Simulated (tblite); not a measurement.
**Frequency calculation, with input and output: C$_{5}$H$_{11}$GeO**

The run: frequency calculation of C$_{5}$H$_{11}$GeO, multiplicity 2. Method and program: GFN2-xTB harmonic vibrations, gas phase (tblite 0.8.0).

It belongs to a series of runs on one base structure; here: H removed from Ge.

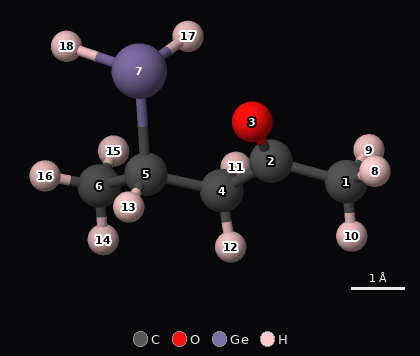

**Figure 1.** The structure (ball-and-stick view, seen at a tilt; atoms are numbered from 1 in the order of the input). Sticks mark near contacts. Bond lengths as drawn: C–C 1.50 to 1.52 Å, C–Ge 2.06 Å, C–H 1.09 to 1.10 Å, C–O 1.21 Å and Ge–H 1.58 to 1.61 Å.

**Results in brief**

| quantity | value |
| --- | --- |
| outcome | converged |
| total energy | −605.5715 eV |
| zero-point energy | 87.3170 kcal/mol |
| hardware | 1 CPU thread, shared host |
| peak memory | 0.18 GiB |

**Input**
```
{"job": {"kind": "ir", "xc": "GFN2-xTB", "basis": "xTB"}, "charge": 0, "multiplicity": 2}
C      2.821735     0.232242    -0.471353
C      1.433332     0.295684     0.105837
O      1.183750     0.952796     1.088653
C      0.374453    -0.466978    -0.647943
C     -0.962406    -0.478140     0.070164
C     -2.095115    -0.897642    -0.846435
Ge    -1.343343     1.423437     0.757955
H      3.551864     0.546393     0.270218
H      2.871146     0.920986    -1.314034
H      3.057330    -0.764501    -0.833506
H      0.263549     0.030704    -1.617556
H      0.738345    -1.480583    -0.845575
H     -0.902176    -1.161810     0.920555
H     -1.907610    -1.884272    -1.275738
H     -2.210423    -0.183482    -1.661951
H     -3.032985    -0.937035    -0.296049
H     -0.919789     2.278461    -0.503599
H     -2.930417     1.580055     0.559179
```

The first line tells a small driver script what to run in tblite; the rest is the geometry in Å.

Launch command:
```bash
OMP_NUM_THREADS=1 python <driver script> task.json out
```

**What the program printed**
```
mode    cm-1     km/mol
  1     -24.3      1.07
  2      67.1      1.37
  3      95.8      3.33
  4     153.7     15.13
  5     193.5      0.68
  6     215.2      8.65
  7     230.7      8.40
  8     245.9      2.98
  9     356.0      4.25
 10     397.9      8.80
 11     453.6     10.51
 12     481.2      6.79
 13     548.0     31.22
 14     604.1     36.80
 15     626.4     90.77
 16     819.6     19.82
 17     835.3    305.84
 18     876.5      8.92
 19     952.7      4.63
 20     960.7      9.91
 21     994.3     10.31
 22    1002.2     13.32
 23    1096.1      3.12
 24    1115.9     18.07
 25    1142.7     11.56
 26    1162.0    114.05
 27    1217.5     30.69
 28    1283.1     33.11
 29    1317.9     14.86
 30    1354.3    579.37
 31    1369.3     29.75
 32    1408.7      0.82
 33    1424.2     12.97
 34    1447.1     15.34
 35    1457.0     10.12
 36    1490.8      9.08
 37    1493.0     15.24
 38    1557.8    895.98
 39    1737.5    213.61
 40    2916.4     30.20
 41    2936.4     21.93
 42    2940.6     55.25
 43    2963.0     59.79
 44    2997.6     33.67
 45    3014.9      4.22
 46    3023.5     19.27
 47    3046.5      6.15
 48    3055.1     10.65
```

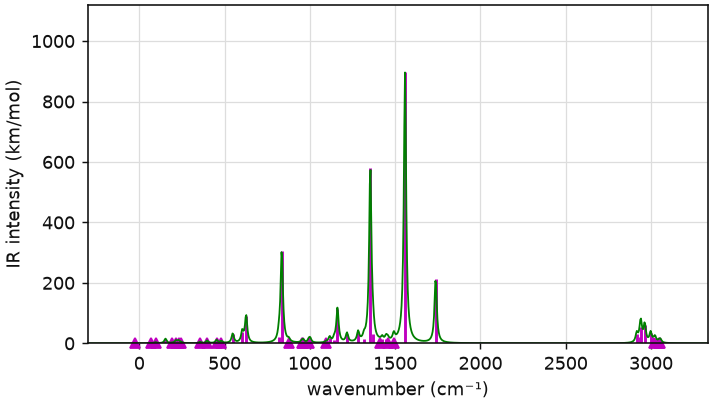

**Figure 2.** Harmonic infrared spectrum, unscaled: sticks (degenerate modes added up, dark ones marked on the axis) with a Lorentzian envelope of 16 cm⁻¹ full width, scaled to the tallest stick; imaginary modes are drawn at negative wavenumbers. 48 modes from 24i to 3055 cm⁻¹, 1 imaginary beyond 8i (24i cm⁻¹): not a clean minimum; so soft a mode can be a shallow saddle, an incomplete relaxation or noise of the force constants. The strongest line is at 1558 cm⁻¹ (896 km/mol).

The GFN2-xTB harmonic vibrations run behind this (18 atoms in its input) took 0.49 s (wall time) on one thread of Arm Neoverse V2. The machine was shared, so the time is rough.
